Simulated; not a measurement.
# Sr on Pt(110): the work function

The potential energy of an electron, averaged over planes parallel to the surface, for a clean slab of Pt(110) and one with Sr on its upper face (PBE). Zero is each slab's Fermi level.

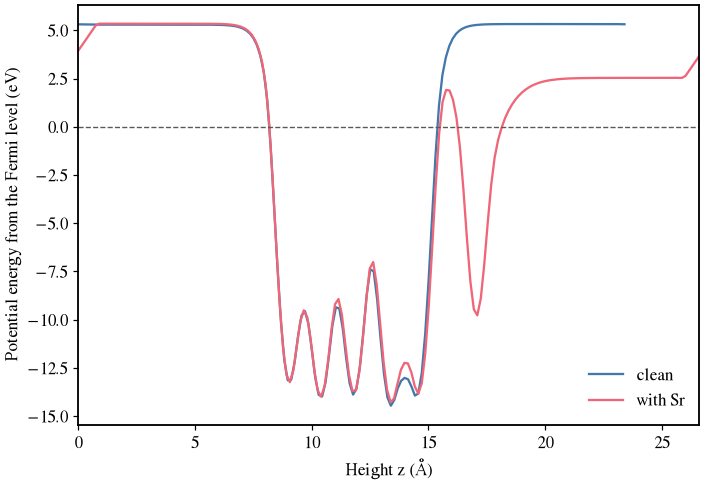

There is one Sr atom to 21.7 Å² of surface. Sr lowers the work function of the covered face from 5.32 to 2.53 eV; the bare lower face of the same slab stays at 5.34 eV. A drop means that the layer carries a dipole with its positive end outwards, of 0.33 e Å for each adsorbate. The slopes at the cell's edges are the counter-step of the dipole correction.

Values given without a source come from calculations.

What the underlying runs cost (PBE, cutoff 420 eV), all on 4 threads of Arm Neoverse V2, shared host:

| run | formula | atoms | k-mesh | wall time |
| --- | --- | --- | --- | --- |
| relaxation of atoms | Pt | 5 | 8×11×1 | 35 s |
| relaxation of atoms and DOS | SrPt10 | 22 | 4×6×1 | 13 min |
